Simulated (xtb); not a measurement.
# Single-point calculation, with input and output: CH₈AsNSi

System: CH₈AsNSi.
Method: GFN1-xTB (xtb 6.7.1).

The geometry comes from this level: GFN2-xTB.

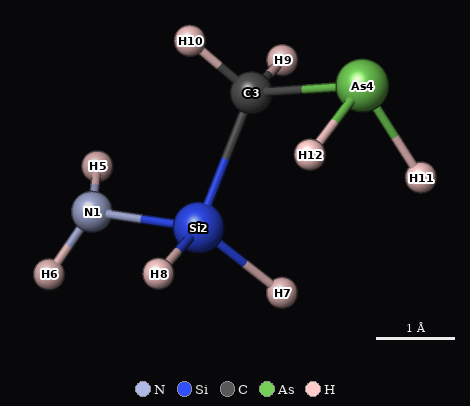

**Figure 1.** The structure as given in the input (ball-and-stick view, seen at a tilt; atoms are numbered from 1 in the order of the input).

### Input (coord)
```
$coord
     -1.859244842236      3.594958287704      0.520600650073  n
     -1.493790706994      0.415229521364     -0.096319340572  si
      2.033194132007     -0.202030619984      0.082165291899  c
      2.965112570367     -3.808289469913     -0.053082406841  as
     -0.746441819227      4.852722201733     -0.376509033070  h
     -3.625496261878      4.287353939767      0.650859471844  h
     -2.427088645424     -0.457181441331     -2.577170694242  h
     -2.878071785066     -0.867308702158      1.932188270646  h
      3.031026217594      0.742284421753     -1.462572431415  h
      2.813802199568      0.573324008950      1.829746217430  h
      1.228567645403     -4.454500215490     -2.210072497272  h
      0.958431295888     -4.676561932395      1.760166501521  h
$end
```

### File detailed.inp
```
$chrg 0
$spin 0
$scc
   guess=sad
$end
```

Run on 1 thread of Intel Xeon @ 2.50GHz (Skylake/Cascade Lake), 189 GiB of memory available, shared host.

Launch command:
```bash
xtb coord --input detailed.inp --gfn 1 -P 1 > out.txt
```

### Log
```
* xtb version 6.7.1
   ID    Z sym.   atoms
    1    7 n      1
    2   14 si     2
    3    6 c      3
    4   33 as     4
    5    1 h      5-12

           -------------------------------------------------
          |                Calculation Setup                |
           -------------------------------------------------

          program call               : xtb coord --input detailed.inp --gfn 1 -P 1
          coordinate file            : coord
          omp threads                :                     1

           -------------------------------------------------
          |                 G F N 1 - x T B                 |
           -------------------------------------------------

      * Hamiltonian:
        H0-scaling (s, p, d)           1.850000    2.250000    2.000000
        zeta-weighting                 0.000000
      * Dispersion:
        s8                             2.400000
        a1                             0.630000
        a2                             5.000000
        s9                             0.000000
      * Repulsion:
        kExp                           1.500000
        rExp                           1.000000
      * Coulomb:
        alpha                          2.000000
        third order                    atomic
        anisotropic                    false
      * Halogen bond correction:
        rad-scale                      1.300000
        damping                        0.440000

          ...................................................
          :                      SETUP                      :
          :.................................................:
          :  # basis functions                  44          :
          :  # atomic orbitals                  42          :
          :  # shells                           26          :
          :  # electrons                        26          :
          :  # halogen bonds                     0          :
          :  max. iterations                   250          :
          :  Hamiltonian                  GFN1-xTB          :
          :  restarted?                      false          :
          :  GBSA solvation                  false          :
          :  PC potential                    false          :
          :  electronic temp.          300.0000000     K    :
          :  accuracy                    1.0000000          :
          :  -> integral cutoff          0.2500000E+02      :
          :  -> integral neglect         0.1000000E-07      :
          :  -> SCF convergence          0.1000000E-05 Eh   :
          :  -> wf. convergence          0.2000000E-04 e    :
          :  Broyden damping             0.4000000          :
          :  net charge                          0          :
          :  unpaired electrons                  0          :
          ...................................................

 iter      E             dE          RMSdq      gap      omega  full diag
   1    -13.8980144 -0.138980E+02  0.734E+00    5.67       0.0  T
   2    -13.8811486  0.168658E-01  0.414E+00    4.65       1.0  T
   3    -13.6426189  0.238530E+00  0.407E+00    4.63       1.0  T
   4    -14.0026198 -0.360001E+00  0.665E-01    5.74       1.0  T
   5    -14.0064689 -0.384912E-02  0.181E-01    5.70       1.0  T
   6    -14.0068512 -0.382350E-03  0.493E-02    5.71       1.0  T
   7    -14.0068943 -0.431069E-04  0.156E-02    5.72       1.9  T
   8    -14.0069001 -0.578287E-05  0.543E-03    5.72       5.3  T
   9    -14.0069003 -0.155984E-06  0.715E-04    5.72      40.4  T
  10    -14.0069003 -0.279314E-08  0.271E-04    5.72     106.5  T
  11    -14.0069003  0.661089E-10  0.182E-04    5.72     158.8  T
  12    -14.0069003 -0.980313E-09  0.192E-05    5.72    1505.2  T

   *** convergence criteria satisfied after 12 iterations ***

         #    Occupation            Energy/Eh            Energy/eV
      -------------------------------------------------------------
         1        2.0000           -0.7363023             -20.0358
       ...           ...                  ...                  ...
         7        2.0000           -0.4832437             -13.1497
         8        2.0000           -0.4630759             -12.6009
         9        2.0000           -0.4546386             -12.3713
        10        2.0000           -0.4494996             -12.2315
        11        2.0000           -0.4422826             -12.0351
        12        2.0000           -0.4138537             -11.2615
        13        2.0000           -0.3995635             -10.8727 (HOMO)
        14                         -0.1894764              -5.1559 (LUMO)
        15                         -0.1883194              -5.1244
        16                         -0.1595640              -4.3420
        17                         -0.1490321              -4.0554
        18                         -0.1110697              -3.0224
       ...                                ...                  ...
        42                          1.4416103              39.2282
      -------------------------------------------------------------
                  HL-Gap            0.2100872 Eh            5.7168 eV
             Fermi-level           -0.2945199 Eh           -8.0143 eV

 SCC (total)                   0 d,  0 h,  0 min,  0.029 sec
 SCC setup                      ...        0 min,  0.000 sec (  0.649%)
 Dispersion                     ...        0 min,  0.000 sec (  0.375%)
 classical contributions        ...        0 min,  0.000 sec (  0.132%)
 integral evaluation            ...        0 min,  0.007 sec ( 23.481%)
 iterations                     ...        0 min,  0.008 sec ( 29.213%)
 molecular gradient             ...        0 min,  0.013 sec ( 44.908%)
 printout                       ...        0 min,  0.000 sec (  1.147%)

         :::::::::::::::::::::::::::::::::::::::::::::::::::::
         ::                     SUMMARY                     ::
         :::::::::::::::::::::::::::::::::::::::::::::::::::::
         :: total energy             -13.881825129451 Eh    ::
         :: gradient norm              0.023149700349 Eh/a0 ::
         :: HOMO-LUMO gap              5.716762672509 eV    ::
         ::.................................................::
         :: SCC energy               -14.006900271415 Eh    ::
         :: -> electrostatic           0.022375855415 Eh    ::
         :: repulsion energy           0.129520638462 Eh    ::
         :: dispersion energy         -0.004445496498 Eh    ::
         :: halogen bond corr.         0.000000000000 Eh    ::
         :: add. restraining           0.000000000000 Eh    ::
         :: total charge              -0.000000000000 e     ::
         :::::::::::::::::::::::::::::::::::::::::::::::::::::

           -------------------------------------------------
          |                Property Printout                |
           -------------------------------------------------

    * Orbital Energies and Occupations

         #    Occupation            Energy/Eh            Energy/eV
      -------------------------------------------------------------
         1        2.0000           -0.7363023             -20.0358
         2        2.0000           -0.7143145             -19.4375
         3        2.0000           -0.6057193             -16.4825
         4        2.0000           -0.5692766             -15.4908
         5        2.0000           -0.5419126             -14.7462
         6        2.0000           -0.5079264             -13.8214
         7        2.0000           -0.4832437             -13.1497
         8        2.0000           -0.4630759             -12.6009
         9        2.0000           -0.4546386             -12.3713
        10        2.0000           -0.4494996             -12.2315
        11        2.0000           -0.4422826             -12.0351
        12        2.0000           -0.4138537             -11.2615
        13        2.0000           -0.3995635             -10.8727 (HOMO)
        14                         -0.1894764              -5.1559 (LUMO)
        15                         -0.1883194              -5.1244
        16                         -0.1595640              -4.3420
        17                         -0.1490321              -4.0554
        18                         -0.1110697              -3.0224
        19                         -0.0964573              -2.6247
        20                         -0.0826561              -2.2492
        21                         -0.0697621              -1.8983
        22                         -0.0681949              -1.8557
        23                         -0.0671103              -1.8262
        24                         -0.0585620              -1.5936
       ...                                ...                  ...
        42                          1.4416103              39.2282
      -------------------------------------------------------------
                  HL-Gap            0.2100872 Eh            5.7168 eV
             Fermi-level           -0.2945199 Eh           -8.0143 eV

  Mulliken/CM5 charges         n(s)   n(p)   n(d)
     1n    -0.49269 -0.91183   1.436  4.057  0.000
     2si    0.27463  0.07923   1.203  1.791  0.732
     3c    -0.18916 -0.24448   1.053  3.136  0.000
     4as    0.09606 -0.04251   1.814  3.022  0.067
     5h     0.21069  0.40431   0.789  0.000  0.000
     6h     0.21118  0.40536   0.789  0.000  0.000
     7h    -0.08186  0.00313   1.082  0.000  0.000
     8h    -0.07614  0.01243   1.076  0.000  0.000
     9h     0.03911  0.09858   0.961  0.000  0.000
    10h     0.04351  0.10360   0.956  0.000  0.000
    11h    -0.01833  0.04528   1.018  0.000  0.000
    12h    -0.01698  0.04691   1.017  0.000  0.000

Wiberg/Mayer (AO) data.
largest (>0.10) Wiberg bond orders for each atom

 ---------------------------------------------------------------------------
     #   Z sym  total        # sym  WBO       # sym  WBO       # sym  WBO
 ---------------------------------------------------------------------------
     1   7 n    3.201 --     2 si   1.329     6 h    0.913     5 h    0.911
     2  14 si   4.506 --     1 n    1.329     3 c    1.040     8 h    0.939
                             7 h    0.933
     3   6 c    3.955 --     2 si   1.040     4 as   0.971     9 h    0.937
                            10 h    0.937
     4  33 as   3.028 --    12 h    0.979    11 h    0.979     3 c    0.971
     5   1 h    0.959 --     1 n    0.911
     6   1 h    0.955 --     1 n    0.913
     7   1 h    0.990 --     2 si   0.933
     8   1 h    0.990 --     2 si   0.939
     9   1 h    1.001 --     3 c    0.937
    10   1 h    1.002 --     3 c    0.937
    11   1 h    1.004 --     4 as   0.979
    12   1 h    1.004 --     4 as   0.979
 ---------------------------------------------------------------------------

Topologies differ in total number of bonds
Writing topology from bond orders to xtbtopo.mol

 dipole moment from electron density (au)
     X       Y       Z
  -0.2479   0.9506  -0.3357  total (Debye):    2.639

           -------------------------------------------------
          | TOTAL ENERGY              -13.881825129451 Eh   |
          | GRADIENT NORM               0.023149700349 Eh/α |
          | HOMO-LUMO GAP               5.716762672509 eV   |
           -------------------------------------------------

------------------------------------------------------------------------
------------------------------------------------------------------------
 total:
 *  cpu-time:     0 d,  0 h,  0 min,  0.043 sec
 * ratio c/w:     0.998 speedup
 SCF:
 *  cpu-time:     0 d,  0 h,  0 min,  0.029 sec
 * ratio c/w:     0.997 speedup
```

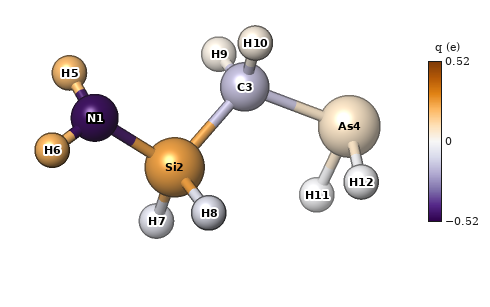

**Figure 2.** Mulliken charges, as the colour of each atom (ball-and-stick view, seen at a tilt; atoms are numbered from 1 in the order of the input). By element: N −0.49, Si +0.27, C −0.19, As +0.10 and H −0.08 to +0.21 e.

### Results in brief

| quantity | value |
| --- | --- |
| outcome | converged |
| electrons treated | 26 |
| total energy | −13.881825 hartree |
| dispersion energy | −0.004445 hartree |
| basis functions | 44 |
| HOMO | −10.87 eV |
| LUMO | −5.16 eV |
| dipole moment | 2.64 D |
| peak memory | 0.07 GiB |

Settings chosen away from the usual ones: method = gfn1-xtb; task = energy; x = {"guess": "sad"}.
